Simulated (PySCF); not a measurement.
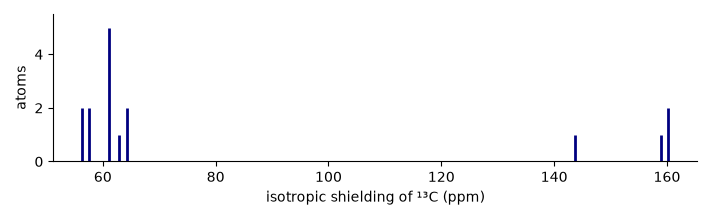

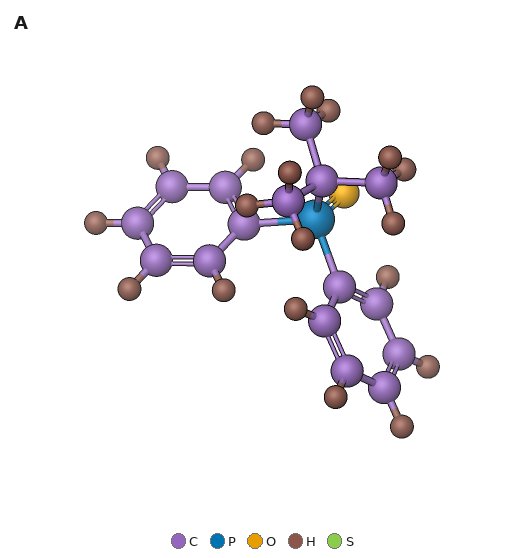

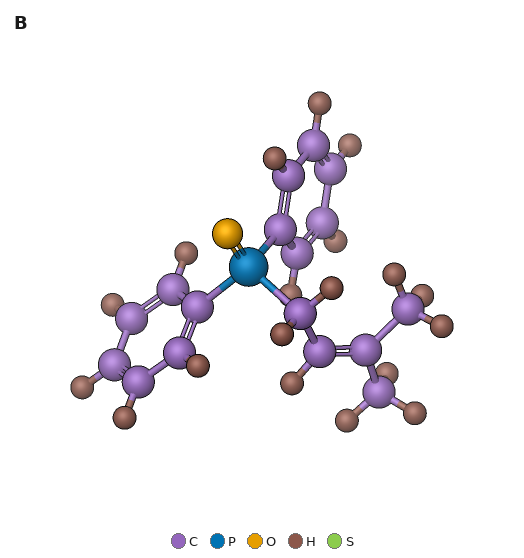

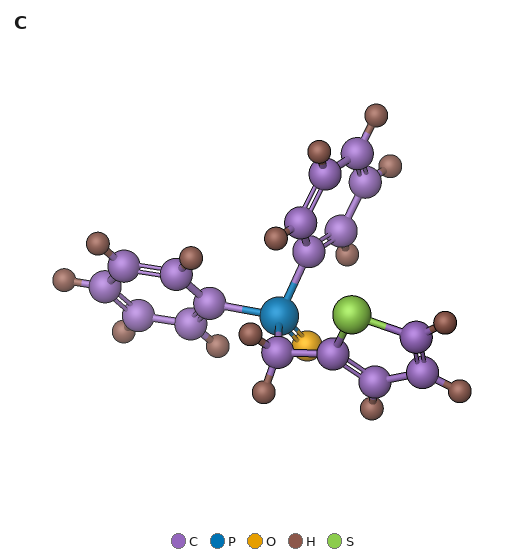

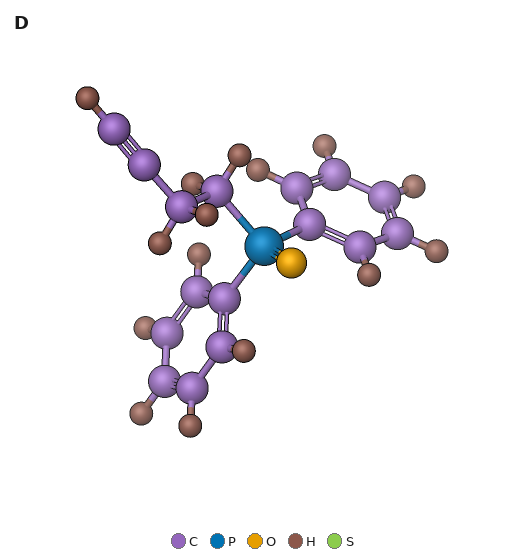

The sticks are computed shieldings of one of the molecules, for one fixed geometry (GFN2-xTB) without averaging over rotations. Low shielding means a high chemical shift. Method: GIAO KT3/pcSseg-1 NMR shielding, non-relativistic, gas phase (PySCF 2.14.0).

Match the spectrum to a structure.

A, `CC(C)(C)P(=O)(c1ccccc1)c1ccccc1`. Its 16 C atoms give lines at 56.4 (2 atoms), 57.5 (2 atoms), 61.1 (5 atoms), 62.8, 64.3 (2 atoms), 143.6, 159.0, 160.2 (2 atoms) ppm.

The geometry is semi-empirical. Around P such bond lengths and angles can be off by a tenth of an ångström or more and by several degrees, and values that hang on the shape move with them.

Run times: 4 timed runs behind this (KT3/pcSseg-1 NMR shielding; inputs of 33 to 38 atoms) took 43 to 50 s of wall time each, on one thread of Arm Neoverse V1 or Arm Neoverse V2. The hosts were shared with other jobs, which can slow a run.
